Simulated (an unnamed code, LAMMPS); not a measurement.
# A ladder of settings on ionic liquid Pyr13+ triflate with water at 450 K (143 atoms), part 4 of 4

Aim: see how far forces, energy, pressure and gap of ionic liquid Pyr13+ triflate with water at 450 K (143 atoms) move when the settings change, and what each change costs. A setting counts as converged where the r.m.s. difference of forces stays under 1 % of the r.m.s. force.

unnamed code; Kohn-Sham DFT, PBE+D3(BJ), PAW (set soft_2), plane waves.

The cell: 36 C, 4 N, 74 H, 13 O, 4 S and 12 F. The network of contacts between molecules at the start is that of the classical potential that made the cell. The density was typed from a rule of thumb and may lie off the real one at this temperature. The Brillouin zone is sampled at Γ only, in a cell whose shortest periodic width is 11 Å.

So far. Step 10 (Cutoff 200 eV): Forces differ from the reference by 545 meV/Å r.m.s., 47 % of their size, far over a tolerance of 1 %; the energy by +2167 meV/atom, the pressure by +2.1 GPa and the gap by -0.14 eV. The setting is coarser than the default on purpose. Step 11 (Support functions high): Forces differ from the reference by 5.9 meV/Å r.m.s., 0.51 % of their size, within a tolerance of 1 %; the energy by -4.5 meV/atom and the pressure by -0.033 GPa.

### 13. What the reference run shows

The comparisons rest on this run, so its electronic structure is set out here.

Neighbours are counted within 1.34 Å (H-C), 1.21 Å (H-O), 1.85 Å (C-C), 1.62 Å (C-F), 1.79 Å (C-N), 2.21 Å (C-S), 1.93 Å (O-S).

Length of the force by element and coordination:

| element | coordination | atoms | mean length of the force (eV/Å) | spread | least | most |
| --- | --- | --- | --- | --- | --- | --- |
| C | all | 36 | 2.31 | 1.05 | 0.613 | 4.95 |
| F | all | 12 | 1.01 | 0.473 | 0.368 | 2.02 |
| H | all | 74 | 1.34 | 0.875 | 0.248 | 4.17 |
| N | all | 4 | 3.01 | 0.916 | 2.02 | 4.43 |
| O | all | 13 | 1.61 | 0.837 | 0.234 | 3.75 |
| O | 1 | 12 | 1.73 | 0.766 | 0.575 | 3.75 |
| O | 2 | 1 | 0.234 | 0 | 0.234 | 0.234 |
| S | all | 4 | 3.15 | 1.61 | 1.54 | 5.72 |

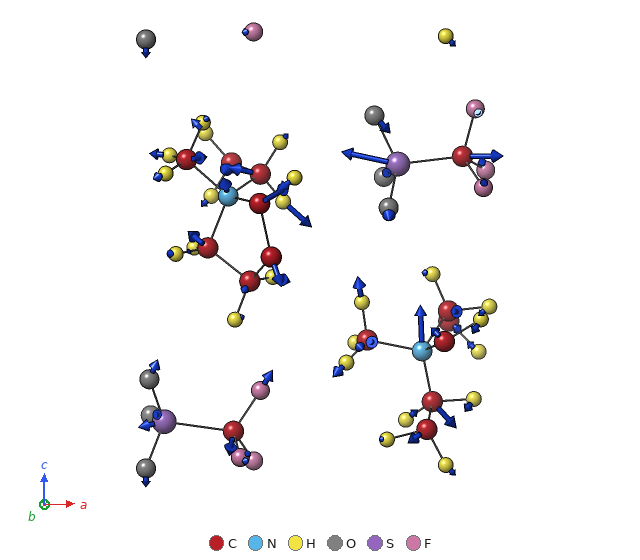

Forces as arrows; the longest in the cell is 5.72 eV/Å. Drawn is a stretch of 9 Å of the 11 Å that the cell measures along a and a slice 4 Å thick, seen along the normal of the ac plane. Bonds to atoms that aren't drawn are left out.

Löwdin charges by element and coordination (they lack the spilled electrons, 0.043 e an atom on average):

| element | coordination | atoms | mean charge (e) | spread | least | most |
| --- | --- | --- | --- | --- | --- | --- |
| C | all | 36 | -0.176 | 0.298 | -0.502 | 0.643 |
| F | all | 12 | -0.228 | 0.0256 | -0.268 | -0.182 |
| H | all | 74 | 0.212 | 0.0351 | 0.159 | 0.386 |
| N | all | 4 | 0.122 | 0.0132 | 0.108 | 0.140 |
| O | all | 13 | -0.789 | 0.0132 | -0.804 | -0.751 |
| O | 1 | 12 | -0.792 | 0.0078 | -0.804 | -0.776 |
| O | 2 | 1 | -0.751 | 0 | -0.751 | -0.751 |
| S | all | 4 | 2.32 | 0.0159 | 2.30 | 2.34 |

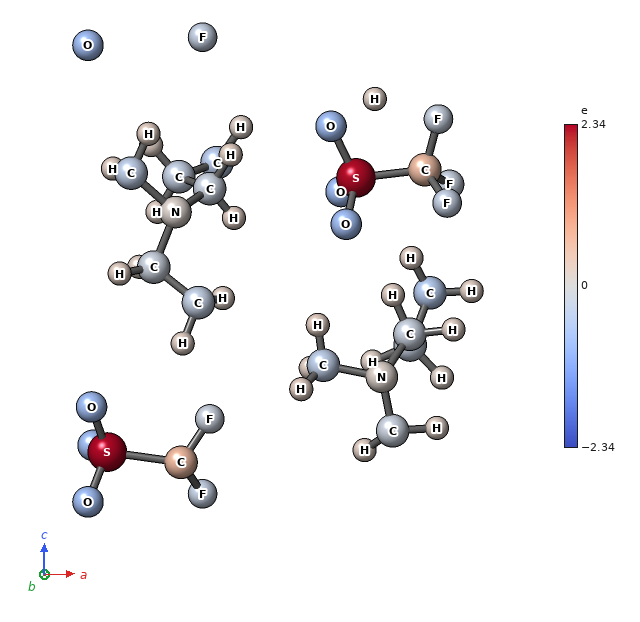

Atoms coloured by Löwdin charge. Drawn is a stretch of 10 Å of the 11 Å that the cell measures along a and a slice 4 Å thick, seen along the normal of the ac plane. Bonds to atoms that aren't drawn are left out.

Density of states as counts of states in windows of 1 eV (from the Fermi level), total and the larger projections:

| from (eV) | to (eV) | total | C p | H s | O p | F p | C s |
| --- | --- | --- | --- | --- | --- | --- | --- |
| -18 | -16 | 0.0 | 0.0 | 0.0 | 0.0 | 0.0 | 0.0 |
| -16 | -15 | 6.3 | 0.9 | 1.1 | 0.0 | 0.0 | 3.6 |
| -15 | -14 | 8.3 | 1.0 | 1.7 | 0.0 | 0.0 | 4.7 |
| -14 | -13 | 10.6 | 1.1 | 2.0 | 0.0 | 0.3 | 5.3 |
| -13 | -12 | 13.4 | 1.2 | 2.0 | 0.1 | 1.9 | 4.7 |
| -12 | -11 | 9.4 | 1.3 | 2.0 | 0.0 | 0.6 | 3.9 |
| -11 | -10 | 7.5 | 2.0 | 1.0 | 0.2 | 1.6 | 1.1 |
| -10 | -9 | 22.1 | 6.1 | 3.4 | 0.3 | 5.2 | 3.7 |
| -9 | -8 | 21.2 | 6.0 | 3.1 | 0.1 | 7.5 | 2.4 |
| -8 | -7 | 22.6 | 8.7 | 3.6 | 2.8 | 1.3 | 1.0 |
| -7 | -6 | 22.8 | 10.4 | 4.6 | 1.6 | 3.1 | 0.6 |
| -6 | -5 | 49.8 | 12.0 | 5.5 | 8.6 | 16.8 | 0.3 |
| -5 | -4 | 51.0 | 17.8 | 7.6 | 3.8 | 17.5 | 0.2 |
| -4 | -3 | 42.2 | 23.8 | 9.1 | 0.6 | 6.2 | 0.2 |
| -3 | -2 | 40.5 | 14.1 | 8.9 | 15.3 | 0.3 | 0.2 |
| -2 | -1 | 26.1 | 3.1 | 1.6 | 18.2 | 1.5 | 0.6 |
| -1 | 0 | 9.8 | 0.2 | 0.0 | 9.2 | 0.1 | 0.1 |
| 0 | 1 | 2.5 | 0.0 | 0.0 | 2.5 | 0.0 | 0.0 |
| 1 | 4 | 0.0 | 0.0 | 0.0 | 0.0 | 0.0 | 0.0 |
| 4 | 5 | 2.0 | 0.2 | 0.7 | 0.0 | 0.0 | 0.4 |

With fixed occupations the program's Fermi level is the highest filled level; weight inside the gap is the broadening of levels at its edges.

Between -26 and -18 eV lie 49 more states.

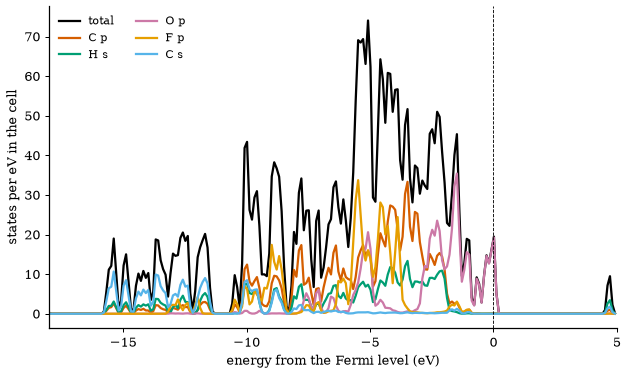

Total and projected density of states, with the broadening of the input.

Not all projections were asked for or kept, so they needn't add up to the total.

The levels nearest the highest filled one (over half full), pooled over k-points and spins:

| level less the highest filled one (eV) | occupation |
| --- | --- |
| -1.02 | 2 |
| -0.642 | 2 |
| -0.335 | 2 |
| -0.208 | 2 |
| -0.0169 | 2 |
| 0 | 2 |
| 4.69 | 0 |
| 5.15 | 0 |
| 5.22 | 0 |
| 5.26 | 0 |
| 5.38 | 0 |
| 5.43 | 0 |

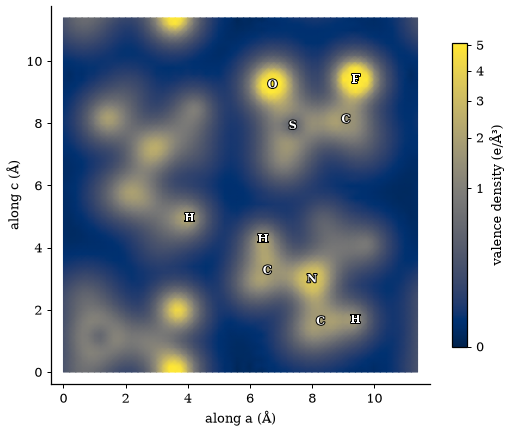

Valence density in the ac plane at fractional y = 0.423, with atoms of N and C and H and S and O and F within 0.2 Å of it. It is the smooth field of the valence electrons, not physical close to the nuclei. The colour scale is stretched toward low values.

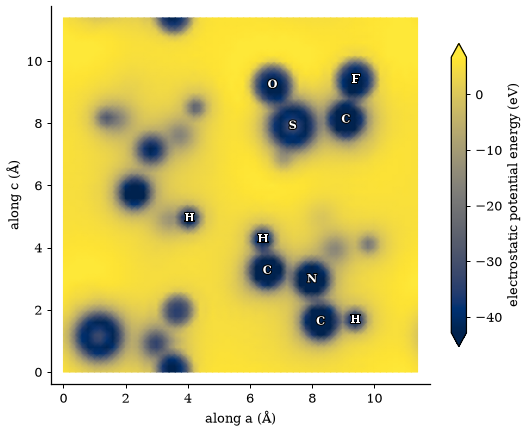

Electrostatic potential energy in the ac plane at fractional y = 0.423, with atoms of N and C and H and S and O and F within 0.2 Å of it. With pseudopotentials it is smooth inside the atoms' cores, unlike the true potential.

Mean Löwdin charges: C -0.18, F -0.23, H +0.21, N +0.12, O -0.79, S +2.32 e (they miss 1.4 % of the electrons, so they add up to more than the cell's charge).

### 14. Distances and neighbours

Bonds and neighbours are counted at the geometry of the runs.

Density 1.27 g/cm³, 10.33 Å³ an atom.

Pair distribution functions g(r), in bins of 0.2 Å:

| r (Å) | total | H-H | H-C | H-O | H-F | H-N | H-S |
| --- | --- | --- | --- | --- | --- | --- | --- |
| 0.90 | 0.12 | 0.00 | 0.23 | 0.65 | 0.00 | 0.00 | 0.00 |
| 1.10 | 3.54 | 0.00 | 13.37 | 0.58 | 0.00 | 0.00 | 0.00 |
| 1.30 | 0.32 | 0.00 | 0.00 | 0.00 | 0.00 | 0.00 | 0.00 |
| 1.50 | 1.35 | 0.18 | 0.00 | 0.00 | 0.00 | 0.00 | 0.00 |
| 1.70 | 0.63 | 2.28 | 0.00 | 0.00 | 0.00 | 0.00 | 0.00 |
| 1.90 | 0.49 | 1.06 | 0.17 | 0.37 | 0.00 | 2.57 | 0.00 |
| 2.10 | 1.39 | 0.59 | 3.00 | 0.00 | 0.15 | 11.57 | 0.00 |
| 2.30 | 1.20 | 1.94 | 1.04 | 0.00 | 0.48 | 1.97 | 0.00 |
| 2.50 | 1.21 | 1.45 | 0.88 | 0.75 | 1.04 | 0.60 | 0.00 |
| 2.70 | 1.21 | 1.35 | 1.77 | 1.61 | 0.45 | 1.07 | 0.26 |
| 2.90 | 0.96 | 1.20 | 1.11 | 1.16 | 0.54 | 1.68 | 0.70 |
| 3.10 | 0.88 | 0.92 | 0.92 | 1.32 | 1.23 | 1.23 | 0.60 |
| 3.30 | 0.95 | 0.86 | 1.23 | 1.47 | 0.73 | 0.91 | 1.29 |
| 3.50 | 0.84 | 0.89 | 0.87 | 0.84 | 1.29 | 0.00 | 0.67 |
| 3.70 | 0.86 | 1.15 | 0.74 | 0.54 | 0.93 | 0.00 | 0.87 |
| 3.90 | 0.85 | 0.83 | 0.80 | 0.52 | 1.03 | 0.25 | 1.83 |
| 4.10 | 0.93 | 1.00 | 0.87 | 1.05 | 0.89 | 0.83 | 1.32 |
| 4.30 | 1.00 | 0.92 | 0.96 | 1.29 | 1.32 | 0.65 | 1.60 |
| 4.50 | 0.86 | 0.67 | 0.82 | 1.24 | 0.95 | 0.99 | 1.67 |
| 4.70 | 1.04 | 1.15 | 0.91 | 1.32 | 0.96 | 1.09 | 1.08 |
| 4.90 | 1.04 | 0.95 | 0.96 | 1.57 | 1.19 | 0.58 | 0.83 |
| 5.10 | 1.00 | 0.90 | 0.80 | 0.96 | 1.50 | 0.61 | 1.54 |
| 5.30 | 0.93 | 0.92 | 0.85 | 1.09 | 1.21 | 0.64 | 1.34 |
| 5.50 | 0.92 | 0.80 | 0.72 | 1.29 | 1.07 | 0.86 | 1.33 |

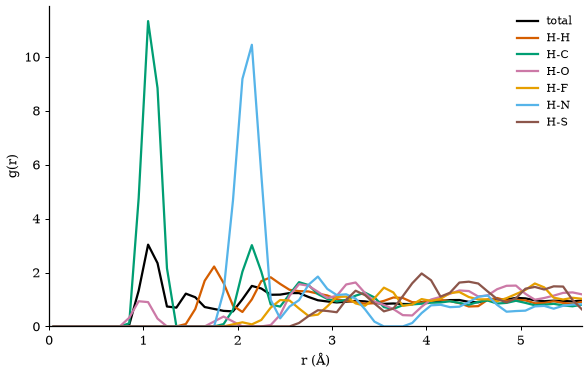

Pair distribution functions, lightly smoothed.

Bonds by pair of elements; cutoffs follow the first minimum of g(r), held within bounds set by covalent radii, and pairs that aren't listed don't count as bonded:

| pair A-B | cutoff (Å) | bonds | mean length (Å) | spread (Å) | shortest (Å) | B about A | A about B |
| --- | --- | --- | --- | --- | --- | --- | --- |
| H-C | 1.34 | 72 | 1.08 | 0.039 | 1 | 0.973 | 2 |
| H-O | 1.21 | 2 | 1 | 0 | 1 | 0.027 | 0.154 |
| C-C | 1.85 | 20 | 1.5 | 0.04 | 1.43 | 1.11 | 1.11 |
| C-F | 1.62 | 12 | 1.36 | 0.035 | 1.29 | 0.333 | 1 |
| C-N | 1.79 | 16 | 1.51 | 0.045 | 1.40 | 0.444 | 4 |
| C-S | 2.21 | 4 | 1.83 | 0.073 | 1.72 | 0.111 | 1 |
| O-S | 1.93 | 12 | 1.45 | 0.023 | 1.41 | 0.923 | 3 |

How many atoms have how many bonded neighbours:

| element | mean | 1 | 2 | 4 |
| --- | --- | --- | --- | --- |
| C | 4 | 0 | 0 | 36 |
| F | 1 | 12 | 0 | 0 |
| H | 1 | 74 | 0 | 0 |
| N | 4 | 0 | 0 | 4 |
| O | 1.08 | 12 | 1 | 0 |
| S | 4 | 0 | 0 | 4 |

Rings of the network by King's shortest-path rule, up to 12 atoms, one path for each pair of neighbours; H, halogens, alkali and alkaline-earth atoms are left out, and the last column divides by all other atoms, bonded or not:

| ring size (atoms) | rings | per network atom |
| --- | --- | --- |
| 5 | 4 | 0.07 |

Counting bonds as in the table, all C atoms have 4, all F atoms have 1, all H atoms have 1 and all N atoms have 4 bonded neighbours. All rings counted have 5 atoms.

The surroundings of H44, picked at random, nearest first, numbered as they follow in the input and with coordinates relative to it.

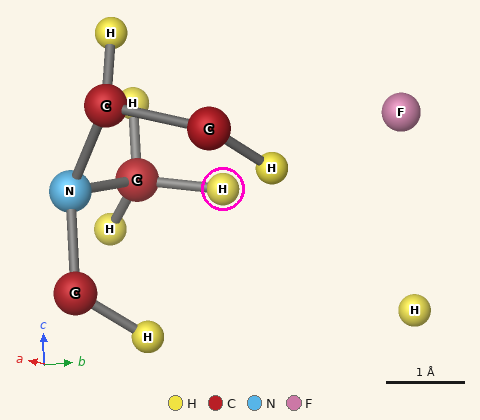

The atoms of the table, within 2.9 Å (arrows a, b, c point along x, y, z); some may hide others; the central atom is ringed.

| atom | x | y | z | distance (Å) | bonds | Löwdin charge (e) | Fx | Fy | Fz (eV/Å) |
| --- | --- | --- | --- | --- | --- | --- | --- | --- | --- |
| H44 | 0.00 | 0.00 | 0.00 | 0.00 | 1 | 0.21 | 0.49 | -1.24 | -0.44 |
| C32 | 0.24 | -1.10 | 0.16 | 1.14 | 4 | -0.37 | 0.73 | 1.87 | -0.45 |
| H46 | 0.09 | -1.21 | 1.18 | 1.69 | 1 | 0.24 | -0.45 | -0.69 | 2.45 |
| H45 | -0.36 | -1.76 | -0.38 | 1.83 | 1 | 0.23 | -1.25 | -1.05 | -1.17 |
| H40 | 1.64 | 1.43 | 0.02 | 2.18 | 1 | 0.18 | 0.38 | -0.40 | 0.57 |
| N31 | 1.67 | -1.40 | -0.11 | 2.19 | 4 | 0.13 | -0.15 | 0.45 | 4.41 |
| H48 | 1.31 | -0.50 | -2.02 | 2.45 | 1 | 0.22 | 0.87 | 0.32 | 0.67 |
| F139 | -0.40 | 2.35 | 0.90 | 2.54 | 1 | -0.27 | -0.49 | 1.57 | 0.76 |
| C30 | 2.43 | -0.54 | 0.87 | 2.64 | 4 | -0.18 | 1.24 | 1.78 | -0.26 |
| C33 | 1.96 | -1.22 | -1.47 | 2.74 | 4 | -0.17 | 2.23 | 0.43 | -2.47 |
| C29 | 2.55 | 0.96 | 0.47 | 2.76 | 4 | -0.25 | 0.82 | -0.80 | -0.73 |
| H42 | 2.00 | -0.65 | 1.86 | 2.81 | 1 | 0.21 | -0.62 | -0.22 | 0.13 |
| H65 | -1.01 | 2.22 | -1.60 | 2.92 | 1 | 0.20 | -0.03 | -0.88 | 0.13 |

The column of bonds counts only the pairs H-C within 1.34 Å, H-O within 1.21 Å, C-C within 1.85 Å, C-F within 1.62 Å, C-N within 1.79 Å, C-S within 2.21 Å, O-S within 1.93 Å; other neighbours, such as metal atoms beside each other in a compound, aren't counted, and periodic images can show an atom twice.

### 15. What came out

* free energy per atom: -226.7869 eV/atom
* pressure: 3.67 GPa
* r.m.s. force component: 1.152 eV/Å
* gap (highest filled to lowest empty level): 4.686 eV
* wall time of the 9 DFT runs: 3.7 min

**Reading.** Tightening the reference moves its forces by 0.39 % with a cutoff of 500 eV, within the tolerance. No finished run tests a denser k-mesh on its own, so convergence there is open. Of the other numerical variants, support functions high (0.51 %) stays within 1 % of the reference; cutoff 200 eV (47 %) lies over 1 %. Among the changes of functional, dispersion, potentials or spin set against this reference that can be judged, functional LDA (no dispersion) moves the forces most, by 305 meV/Å r.m.s. (27 %). Left aside here: spin polarised (0.017 meV/Å). At 143 atoms the run with support functions high takes roughly 37 times the time of plane waves (whose run also made extra analyses, so the like-for-like ratio is larger), in 19 SCF cycles against 10. In energy the support functions at preset levels lie below plane waves at 420 eV. Their grid holds more waves than that cutoff, so part of the difference is likely the reference's own basis error.

Between filled and empty levels lie 4.69 eV (at Γ alone); a semilocal functional tends to put such gaps too low. In a disordered cell it changes from sample to sample and from frame to frame. Counting bonds as in the table, all C atoms have 4, all F atoms have 1, all H atoms have 1 and all N atoms have 4 bonded neighbours.

What to keep in mind: In the spin-polarised runs the search for a state of lower energy was switched off. The force components of 1.2 eV/Å r.m.s. hold both thermal displacement and the mismatch between the potential that made the cell and DFT, above all in bond lengths inside molecules. The pressure of 3.7 GPa is that of one thermal frame, in which the classical model's bond lengths enter as well as the volume, without the kinetic term and with the strain of bonds inside molecules.

Wall times in the study that this comes from, which may hold more runs than are used here (H74C36S4N4O13F12, 143 atoms), on shared hosts:

| program | run | level | k-mesh | cutoff | hardware | wall time |
| --- | --- | --- | --- | --- | --- | --- |
| unnamed code | SCF and DOS | PBE+D3(BJ) | 1×1×1 | 420 eV | 8 threads of AMD EPYC 9R45 (Zen 5) | 4.3 s |
| unnamed code | SCF and DOS | PBE+D3(BJ), spin-polarised | 1×1×1 | 420 eV | 8 threads of AMD EPYC 9R45 (Zen 5) | 4.8 s |
| unnamed code | SCF and DOS | PBE+D3(BJ) | 1×1×1 | 1500 eV | 8 threads of AMD EPYC 9R45 (Zen 5) | 37 s |
| unnamed code | SCF and DOS | PBEsol+D3(BJ) | 1×1×1 | 420 eV | 8 threads of AMD EPYC 9R45 (Zen 5) | 3.9 s |
| unnamed code | SCF and DOS | RPBE+D3(BJ) | 1×1×1 | 420 eV | 8 threads of AMD EPYC 9R45 (Zen 5) | 4 s |
| unnamed code | SCF and DOS | LDA | 1×1×1 | 420 eV | 8 threads of AMD EPYC 9R45 (Zen 5) | 4 s |
| unnamed code | SCF and DOS | PBE+D3(BJ) | 1×1×1 | 500 eV | 8 threads of AMD EPYC 9R45 (Zen 5) | 4.8 s |
| unnamed code | SCF and DOS (altered settings) | PBE+D3(BJ) | 1×1×1 | 200 eV | 8 threads of AMD EPYC 9R45 (Zen 5) | 1.9 s |
| unnamed code | SCF and DOS | PBE+D3(BJ), high-accuracy support functions | 1×1×1 | 795 eV | 8 threads of AMD EPYC 9R45 (Zen 5) | 2.7 min |

[Hosts, paths, dates, database ids (printed as entryN), source tags and the programs' standing remarks are cut or masked in the printed files.]
